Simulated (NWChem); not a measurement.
**GeH$_{2}$F: single-point calculation**

The run: single-point calculation of GeH$_{2}$F, multiplicity 2, SMILES [F][GeH2]. Method and program: wB97X/def2-SVP, UKS (NWChem 7.3.0).

The geometry comes from this level: PBE0-D4/def2-TZVP.

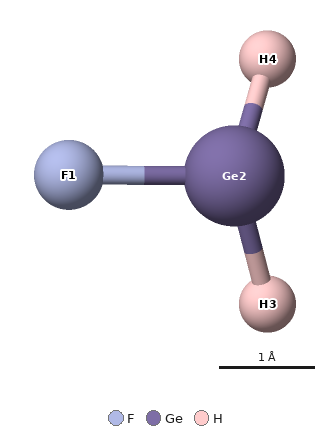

**Figure 1.** The structure as given in the input (ball-and-stick view, seen at a tilt; atoms are numbered from 1 in the order of the input). Sticks mark near contacts.

## Key numbers

```json
{"quantity": "outcome", "value": "converged"}
{"quantity": "total energy", "value": "−2177.700480 hartree"}
{"quantity": "basis functions", "value": "56"}
{"quantity": "⟨S²⟩", "value": "0.752"}
{"quantity": "dipole moment", "value": "2.02 D"}
{"quantity": "hardware", "value": "1 thread of Intel Xeon (Sapphire Rapids), 16 GiB of memory available, shared host"}
{"quantity": "wall time", "value": "16 s"}
{"quantity": "peak memory", "value": "0.11 GiB"}
```

## Input
```
start fgeh2
title "FGeH2"
memory total 2200 mb
charge 0
geometry noautosym nocenter noautoz
F      0.138200    -0.585400     1.442000
Ge     0.305700    -0.223200    -0.257100
H     -1.078800    -0.527800    -0.882000
H      0.690400     1.276000    -0.323100
end
basis "ao basis" spherical bse
* library def2-SVP
end
dft
xc wb97x
mult 2
grid fine
convergence energy 1e-08
iterations 100
mulliken
noprint "final vectors analysis"
end
task dft energy
```

Launched with:
```bash
nwchem fgeh2.nw > fgeh2.out
```

## Output
```
Northwest Computational Chemistry Package (NWChem) 7.3.0
             --------------------------------------------------------

           Job information
           ---------------

    nwchem branch   = 7.3.0
    use scalapack   = T
    input           = fgeh2.nw
    prefix          = fgeh2.
    data base       = ./fgeh2.db
    status          = startup
    nproc           =        1

           Memory information
           ------------------

    heap     =     72089600 doubles =      550.0 Mbytes
    stack    =     72089597 doubles =      550.0 Mbytes
    global   =    144179200 doubles =     1100.0 Mbytes (distinct from heap & stack)
    total    =    288358397 doubles =     2200.0 Mbytes
    verify   = yes
    hardfail = no

           Directory information
           ---------------------

  0 permanent = .
  0 scratch   = .

                                NWChem Input Module
                                -------------------

                                       FGeH2
                                       -----

 Scaling coordinates for geometry "geometry" by  1.889725989
 (inverse scale =  0.529177249)

                             Geometry "geometry" -> ""
                             -------------------------

 Output coordinates in angstroms (scale by  1.889725989 to convert to a.u.)

  No.       Tag          Charge          X              Y              Z
 ---- ---------------- ---------- -------------- -------------- --------------
    1 F                    9.0000     0.13820000    -0.58540000     1.44200000
    2 Ge                  32.0000     0.30570000    -0.22320000    -0.25710000
    3 H                    1.0000    -1.07880000    -0.52780000    -0.88200000
    4 H                    1.0000     0.69040000     1.27600000    -0.32310000

      Atomic Mass
      -----------

      F                 18.998400
      Ge                73.921900
      H                  1.007825

 Effective nuclear repulsion energy (a.u.)     113.0159910217

            Nuclear Dipole moment (a.u.)
            ----------------------------
        X                 Y               Z
 ---------------- ---------------- ----------------
    20.1025271213   -22.0394962596     6.7004014377

            XYZ format geometry
            -------------------
     4
 geometry
 F                     0.13820000    -0.58540000     1.44200000
 Ge                    0.30570000    -0.22320000    -0.25710000
 H                    -1.07880000    -0.52780000    -0.88200000
 H                     0.69040000     1.27600000    -0.32310000

 ==============================================================================
                                internuclear distances
 ------------------------------------------------------------------------------
       center one      |      center two      | atomic units |  angstroms
 ------------------------------------------------------------------------------
    2 Ge               |   1 F                |     3.29820  |     1.74533
    3 H                |   2 Ge               |     2.92762  |     1.54923
    4 H                |   2 Ge               |     2.92752  |     1.54918
 ------------------------------------------------------------------------------
                         number of included internuclear distances:          3
 ==============================================================================

 ==============================================================================
                                 internuclear angles
 ------------------------------------------------------------------------------
        center 1       |       center 2       |       center 3       |  degrees
 ------------------------------------------------------------------------------
    1 F                |   2 Ge               |   3 H                |   105.43
    1 F                |   2 Ge               |   4 H                |   105.43
    3 H                |   2 Ge               |   4 H                |   113.27
 ------------------------------------------------------------------------------
                            number of included internuclear angles:          3
 ==============================================================================

 Summary of "ao basis" -> "" (spherical)
 ------------------------------------------------------------------------------
       Tag                 Description            Shells   Functions and Types
 ---------------- ------------------------------  ------  ---------------------
 *                          def2-SVP                  on all atoms

                                 NWChem DFT Module
                                 -----------------

                                       FGeH2

                      Basis "ao basis" -> "ao basis" (spherical)
                      -----
  [basis functions not shown]

 Summary of "ao basis" -> "ao basis" (spherical)
 ------------------------------------------------------------------------------
       Tag                 Description            Shells   Functions and Types
 ---------------- ------------------------------  ------  ---------------------
 F                          def2-SVP                 6       14   3s2p1d
 Ge                         def2-SVP                12       32   5s4p3d
 H                          def2-SVP                 3        5   2s1p

 Summary of "ao basis" -> "ao basis" (spherical)
 ------------------------------------------------------------------------------
       Tag                 Description            Shells   Functions and Types
 ---------------- ------------------------------  ------  ---------------------
 F                          def2-SVP                 6       14   3s2p1d
 Ge                         def2-SVP                12       32   5s4p3d
 H                          def2-SVP                 3        5   2s1p

  int_init: cando_txs set to always be  F
  Caching 1-el integrals
  itol2e modified to match energy
  convergence criterion.
  tol_rho modified to match energy
  convergence criterion.

            General Information
            -------------------
          SCF calculation type: DFT
          Wavefunction type:  spin polarized.
          No. of atoms     :     4
          No. of electrons :    43
           Alpha electrons :    22
            Beta electrons :    21
          Charge           :     0
          Spin multiplicity:     2
          Use of symmetry is: off; symmetry adaption is: off
          Maximum number of iterations: 100
          This is a Direct SCF calculation.
          AO basis - number of functions:    56
                     number of shells:    24
          Convergence on energy requested:  1.00D-08
          Convergence on density requested:  1.00D-05
          Convergence on gradient requested:  5.00D-04

              XC Information
              --------------
                       wb97x  Method XC Functional
                     Hartree-Fock (Exact) Exchange  1.000
                         wb97x Exchange Functional  1.000
                      wb97x Correlation Functional  1.000

           Range-Separation Parameters
           ---------------------------
           Alpha           :  0.16
           Beta            :  0.84
           Gamma           :  0.30
           Short-Range HF  :     F

             Grid Information
             ----------------
          Grid used for XC integration:  fine
          Radial quadrature: Mura-Knowles
          Angular quadrature: Lebedev.
          Tag              B.-S. Rad. Rad. Pts. Rad. Cut. Ang. Pts.
          ---              ---------- --------- --------- ---------
          F                   0.50       70           8.0       590
          Ge                  1.25      140           7.0       974
          H                   0.35       60           8.0       590
          Grid pruning is: on
          Number of quadrature shells:   330
          Spatial weights used:  Erf1

          Convergence Information
          -----------------------
          Convergence aids based upon iterative change in
          total energy or number of iterations.
          Levelshifting, if invoked, occurs when the
          HOMO/LUMO gap drops below (HL_TOL):  1.00D-02
          DIIS, if invoked, will attempt to extrapolate
          using up to (NFOCK): 10 stored Fock matrices.

                    Damping( 0%)  Levelshifting(0.5)       DIIS
                  --------------- ------------------- ---------------
          dE  on:    start            ASAP                start
          dE off:    2 iters        100 iters           100 iters

      Screening Tolerance Information
      -------------------------------
          Density screening/tol_rho:  1.00D-11
          AO Gaussian exp screening on grid/accAOfunc:  18
          CD Gaussian exp screening on grid/accCDfunc:  20
          XC Gaussian exp screening on grid/accXCfunc:  20
          Schwarz screening/accCoul:  1.00D-09

      Superposition of Atomic Density Guess
      -------------------------------------

 Sum of atomic energies:       -2175.33455975

      Non-variational initial energy
      ------------------------------

 Total energy =   -2175.438795
 1-e energy   =   -3259.983501
 2-e energy   =     971.528715
 HOMO         =      -0.147101
 LUMO         =       0.050889

   Time after variat. SCF:      0.2

     ---------------------------------------------
      Total Density - Mulliken Population Analysis
     ---------------------------------------------

    Atom       Charge   Shell Charges
 -----------   ------   -------------------------------------------------------
    1 F    9     9.67   1.99  1.15  0.80  3.54  2.19  0.00
    2 Ge  32    31.16   2.00  2.00  2.00  1.10  0.37  6.00  5.98  0.85  0.79  8.14  1.81  0.13
    3 H    1     1.08   0.66  0.41  0.01
    4 H    1     1.08   0.66  0.41  0.01

     --------------------------------------------
      Spin Density - Mulliken Population Analysis
     --------------------------------------------

    Atom       Charge   Shell Charges
 -----------   ------   -------------------------------------------------------
    1 F    9     0.03   0.00  0.00 -0.00  0.03 -0.00  0.00
    2 Ge  32     0.80   0.00  0.00  0.00  0.10  0.10  0.00  0.00  0.22  0.37  0.00 -0.00  0.00
    3 H    1     0.09   0.05  0.04  0.00
    4 H    1     0.09   0.05  0.04  0.00
   Time prior to 1st pass:      0.2

 Grid_pts file          = ./fgeh2.gridpts.0
 Record size in doubles =  12289        No. of grid_pts per rec  =   3070
 Max. records in memory =    117        Max. recs in file   = *********

           Memory utilization after 1st SCF pass:
           Heap Space remaining (MW):       37.10            37096600
          Stack Space remaining (MW):       72.09            72088964

   convergence    iter        energy       DeltaE   RMS-Dens  Diis-err    time
 ---------------- ----- ----------------- --------- --------- ---------  ------
 d= 0,ls=0.0,diis     1  -2177.6354851772 -2.29D+03  8.88D-03  1.25D-01     1.5
                                                     7.91D-03  1.19D-01
 d= 0,ls=0.0,diis     2  -2177.6459325291 -1.04D-02  3.37D-03  1.74D-01     2.7
                                                     3.34D-03  1.67D-01
 d= 0,ls=0.0,diis     3  -2177.6998540480 -5.39D-02  6.32D-04  1.27D-03     4.1
                                                     4.00D-04  1.32D-03
 d= 0,ls=0.0,diis     4  -2177.7003901356 -5.36D-04  2.53D-04  1.93D-04     5.4
                                                     1.45D-04  1.46D-04
 d= 0,ls=0.0,diis     5  -2177.7004628192 -7.27D-05  1.26D-04  2.92D-05     6.7
                                                     5.14D-05  2.74D-05
  Resetting Diis
 d= 0,ls=0.0,diis     6  -2177.7004771227 -1.43D-05  6.58D-05  1.49D-06     8.1
                                                     3.59D-05  1.10D-06
 d= 0,ls=0.0,diis     7  -2177.7004799518 -2.83D-06  1.47D-05  1.51D-07     9.4
                                                     7.56D-06  8.58D-08
 d= 0,ls=0.0,diis     8  -2177.7004802375 -2.86D-07  9.87D-06  4.39D-08    10.7
                                                     4.97D-06  3.10D-08
 d= 0,ls=0.0,diis     9  -2177.7004803357 -9.82D-08  7.93D-06  3.07D-08    12.1
                                                     3.63D-06  2.04D-08
 d= 0,ls=0.0,diis    10  -2177.7004803694 -3.37D-08  1.33D-06  8.92D-10    13.5
                                                     5.72D-07  7.02D-10
 d= 0,ls=0.0,diis    11  -2177.7004803705 -1.04D-09  3.18D-07  1.02D-10    14.8
                                                     1.33D-07  1.10D-10

         Total DFT energy =    -2177.700480370469
      One electron energy =    -3259.674934578142
           Coulomb energy =     1059.232966399972
    Exchange-Corr. energy =      -90.274503213951
 Nuclear repulsion energy =      113.015991021652

 Numeric. integr. density =       42.999999090362

     Total iterative time =     14.6s

     ---------------------------------------------
      Total Density - Mulliken Population Analysis
     ---------------------------------------------

    Atom       Charge   Shell Charges
 -----------   ------   -------------------------------------------------------
    1 F    9     9.39   1.99  1.12  0.82  3.33  2.13  0.00
    2 Ge  32    31.46   2.00  2.00  1.99  1.19  0.23  6.00  5.97  1.21  0.71  8.10  1.82  0.24
    3 H    1     1.08   0.70  0.36  0.01
    4 H    1     1.08   0.70  0.36  0.01

     --------------------------------------------
      Spin Density - Mulliken Population Analysis
     --------------------------------------------

    Atom       Charge   Shell Charges
 -----------   ------   -------------------------------------------------------
    1 F    9     0.07   0.00  0.00 -0.00  0.06  0.01 -0.00
    2 Ge  32     0.75   0.00  0.00  0.00  0.11  0.06  0.00  0.00  0.31  0.25 -0.01  0.00  0.01
    3 H    1     0.09   0.06  0.03  0.00
    4 H    1     0.09   0.06  0.03  0.00

     -------------------------------------------
      Total Density - Lowdin Population Analysis
     -------------------------------------------

    Atom       Charge   Shell Charges
 -----------   ------   -------------------------------------------------------
    1 F    9     9.23   1.98  1.02  0.78  3.21  2.24  0.00
    2 Ge  32    31.65   2.00  2.00  1.94  0.84  0.44  5.99  5.81  1.29  0.99  7.81  2.04  0.49
    3 H    1     1.06   0.61  0.43  0.03
    4 H    1     1.06   0.61  0.43  0.03

     ------------------------------------------
      Spin Density - Lowdin Population Analysis
     ------------------------------------------

    Atom       Charge   Shell Charges
 -----------   ------   -------------------------------------------------------
    1 F    9     0.08   0.00  0.00 -0.00  0.07  0.01  0.00
    2 Ge  32     0.80   0.00  0.00  0.01  0.09  0.06  0.00  0.02  0.29  0.31 -0.01  0.00  0.03
    3 H    1     0.06   0.05  0.01  0.00
    4 H    1     0.06   0.05  0.01  0.00

   alpha - beta orbital overlaps
   -----------------------------

   alpha      1      2      3      4      5      6      7      8      9     10
    beta      1      2      4      3      5      6      7      8      9     10
 overlap   1.000  1.000  0.903  0.903  1.000  1.000  1.000  0.712  0.712  1.000

   alpha     11     12     13     14     15     16     17     18     19     20
    beta     11     12     13     14     15     16     17     19     18     20
 overlap   0.998  0.987  0.888  0.888  0.985  1.000  0.996  0.960  0.998  0.958

   alpha     21     22     23     24     25     26     27     28     29     30
    beta     21     22     23     24     25     26     27     28     29     30
 overlap   0.998  0.989  0.999  0.999  0.998  0.999  1.000  0.983  0.949  0.991

   alpha     31     32     33     34     35     36     37     38     39     40
    beta     31     32     33     34     35     36     37     38     39     40
 overlap   0.946  0.983  0.991  0.995  1.000  1.000  1.000  0.993  0.993  1.000

   alpha     41     42     43     44     45     46     47     48     49     50
    beta     41     42     43     44     45     46     47     48     49     50
 overlap   1.000  1.000  1.000  1.000  1.000  1.000  1.000  1.000  1.000  1.000

   alpha     51     52     53     54     55     56
    beta     51     52     53     54     55     56
 overlap   1.000  0.998  0.999  0.998  0.999  1.000

     --------------------------
     Expectation value of S2:
     --------------------------
      <S2> =      0.7518 (Exact =     0.7500)

 center of mass
 --------------
 x =   0.49428902 y =  -0.53479450 z =   0.14283710

 moments of inertia (a.u.)
 ------------------
         175.872241504194          -6.814734982565          11.308376451354
          -6.814734982565         168.435629621706          34.678674161148
          11.308376451354          34.678674161148          24.785574790356

     Multipole analysis of the density
     ---------------------------------

     L   x y z        total         alpha         beta         nuclear
     -   - - -        -----         -----         ----         -------
     0   0 0 0     -0.000000    -22.000000    -21.000000     43.000000

     1   1 0 0      0.061030    -10.552308     -9.489189     20.102527
     1   0 1 0      0.179791     11.516739     10.702548    -22.039496
     1   0 0 1     -0.773222     -3.358766     -4.114858      6.700401

     2   2 0 0    -17.126757    -19.221846    -15.056141     17.151231
     2   1 1 0      0.010303      3.384588      1.843794     -5.218079
     2   1 0 1     -0.170628      0.406960     -0.602364      0.024776
     2   0 2 0    -17.415616    -22.238383    -18.693301     23.516069
     2   0 1 1      0.757316     10.162048     10.978068    -20.382800
     2   0 0 2    -19.059607    -49.725654    -46.868212     77.534258

 Task  times  cpu:       14.8s     wall:       14.8s
 Total times  cpu:       14.8s     wall:       14.8s
```

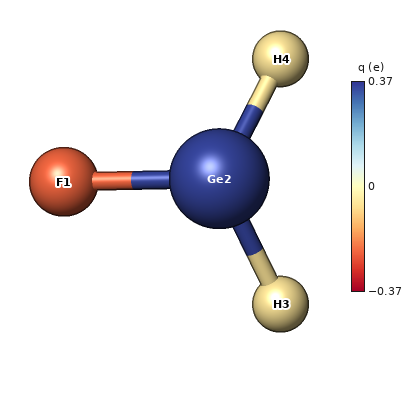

**Figure 2.** Löwdin charges, as the colour of each atom (ball-and-stick view, seen on its broad side; atoms are numbered from 1 in the order of the input). By element: F −0.23, Ge +0.35 and H −0.06 e.
